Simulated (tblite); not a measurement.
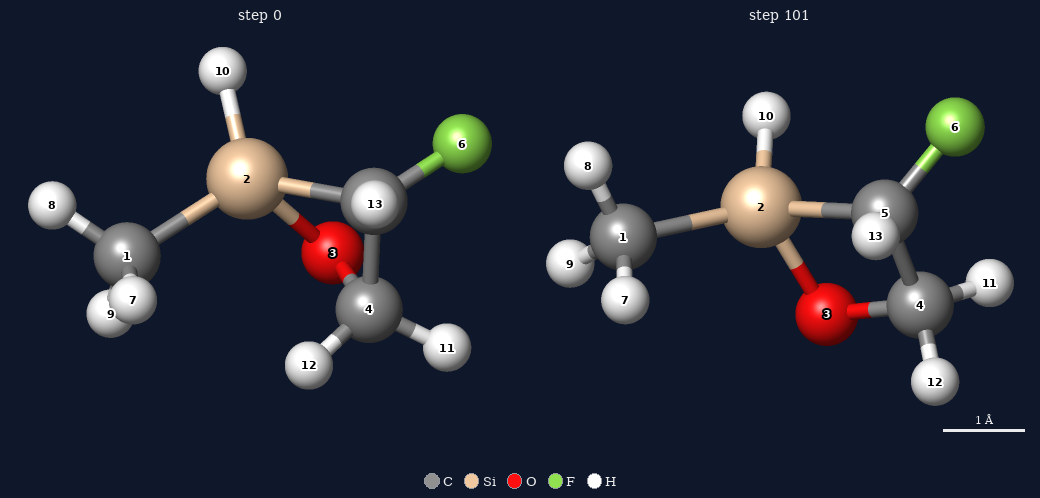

The structure of C₃H₇FOSi before (left) and after (right) a relaxation, at one scale.

A ball-and-stick model, seen face on.

Level of theory: GFN2-xTB geometry optimisation, gas phase in tblite 0.8.0. 

**Summarise the run.**

The largest move after the best rigid fit is that of H12, 1.33 Å. Largest moves by element: H 1.33 Å, O 0.86 Å, F 0.69 Å, Si 0.40 Å, C 0.40 Å. Among the contacts that change: Si2–C5 1.821 → 1.931 Å, C1–Si2 1.837 → 1.888 Å, Si2–O3 1.705 → 1.661 Å, O3–C4 1.391 → 1.430 Å. Bond angles that change, for instance: O3–C4–C5 87.1° → 100.0°, O3–Si2–C5 69.5° → 77.8°, C5–Si2–H10 119.0° → 112.1°. Groups turn about O3–C4 by about 55°, C4–C5 by about 45°, Si2–O3 by about 45°. After 101 geometry steps the energy has fallen by 34.9 kcal/mol.

Timing: the GFN2-xTB geometry optimisation behind this (13 atoms in its input) took 0.32 s of wall time on one thread of AMD EPYC 9R45, with a peak memory of 0.18 GiB. The host was shared with other jobs, which can slow a run.
